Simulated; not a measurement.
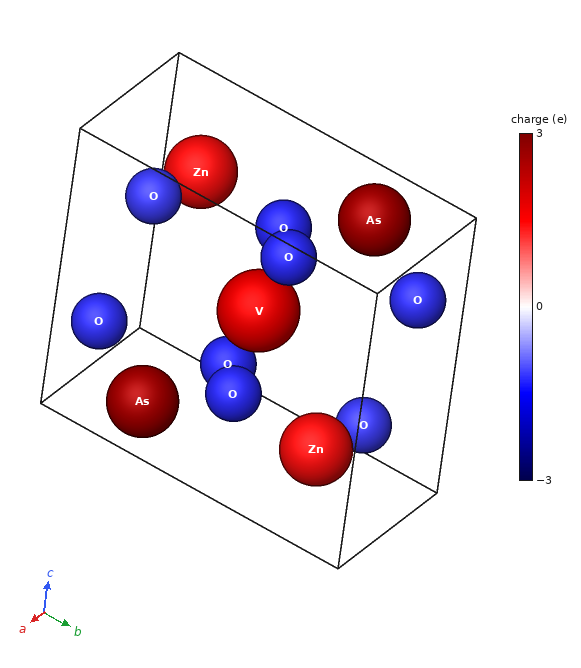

Crystal structure, spheres-only style, seen slightly off an axis. The frame is the simulation cell; atoms at its boundary are shown with their periodic copies. The atoms of this VZn₂As₂O₈ cell are coloured by their Bader charge.

Results below were computed with DFT, PAW plane waves, r2SCAN; the settings were a basis cut at 500 eV, k-mesh 4×3×4, Gaussian smearing of 0.086 eV, no spin polarisation.

> What charges do the elements carry?

Most positive: As; most negative: O. Charges: about V +1.7 e; Zn +1.4 e; As +2.5 e; O -1.2 to -1.1 e.

The structure is a generated cell, made by putting these elements into a known structure type (the compound may or may not exist in this form); no relaxation was done. The program was used for an electronic-structure calculation on it.

At this level of theory the cell isn't at rest (stretched, at -9 GPa and force components up to 2.8 eV/Å), so its distances can differ from those at equilibrium, the more so the softer the solid.

Timing: the run behind this (13 atoms in its input) took 3.5 min of wall time on one thread (processor not recorded). The program was a development build.
